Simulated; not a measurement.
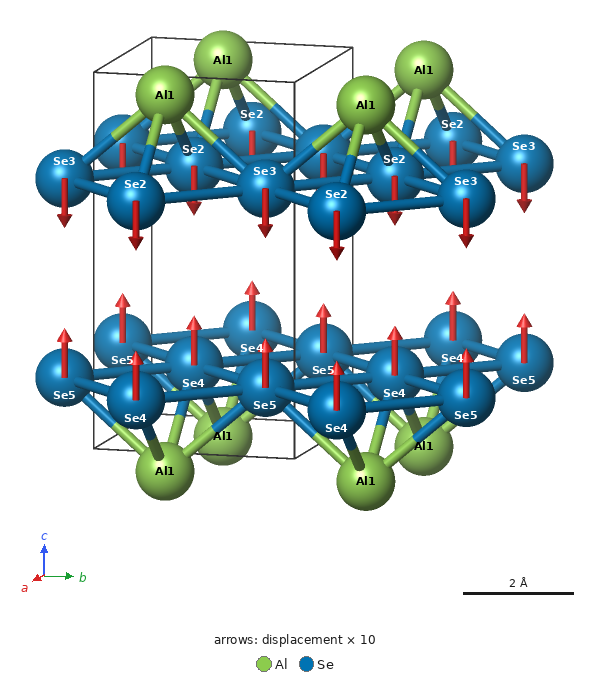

This is a relaxation of a crystal of AlSe4 (a generated structure, set up in P4/mmm) (coarse preliminary run). The starting structure is drawn; red arrows show the displacements (the part carried along by the change of the cell is left out), magnified 10 times.

A ball-and-stick model of the cell of the calculation, repeated 2 × 2 × 1 with one cell outlined, seen slightly off an axis.

These are results of DFT PBE+D3(BJ), scalar-relativistic, plane waves, PAW, not measurements. (plane-wave cutoff 420 eV; k-point mesh 4 × 4 × 4; occupations gaussian; smearing width 0.1 eV; no spin polarisation; cell and atoms relaxed; force threshold 0.04 eV/Å; at most 70 steps)

Which element moves most?

Selenium: up to 0.092 Å, against 0.000 Å for aluminium.

What did the optimiser do to the structure, and how much energy did it gain?

The largest moves relative to the cell, 0.092 Å, are those of Se2, Se3, Se4 and Se5. Se2 goes along −c. Al stays in place. Cell: a = b 3.802 → 3.983 Å (+4.7 %), c 6.952 → 7.273 Å (+4.6 %). Volume +14.8 %. Some distances before and after: Se2–Se4 3.277 → 3.612 Å, Al1–Se2 2.510 → 2.688 Å, Se2–Se3 2.689 → 2.816 Å. Among the angles between lasting bonds that change: Al1–Se5–Al1 98.5° → 95.6°. The space group stays P4/mmm (No. 123). Over 4 accepted moves (5 points after the start) the energy falls by 174 meV per atom. Largest force component: 1.4 eV/Å at the start, 0.00095 eV/Å at the end. The pressure goes from 15.99 to 0.00 GPa. At 1 point the geometry stayed and the basis and grid were re-selected for the new cell (energy shift of 0.4 meV per atom at most each time).

Limits of the set-up: the k-point mesh may be coarse for a cell with partly filled bands.

Cost: the PBE+D3(BJ) cell relaxation behind this (5 atoms in its input) took 59 s (wall time) on one thread of Arm Neoverse N1, with a peak memory of 0.42 GiB. The command was `dft run input.yaml --threads 1 --pin off --max-ram 2048MiB --backend cpu --events-out ev --progress --plain --runs-dir out`. The host was shared, and the program was a development build.
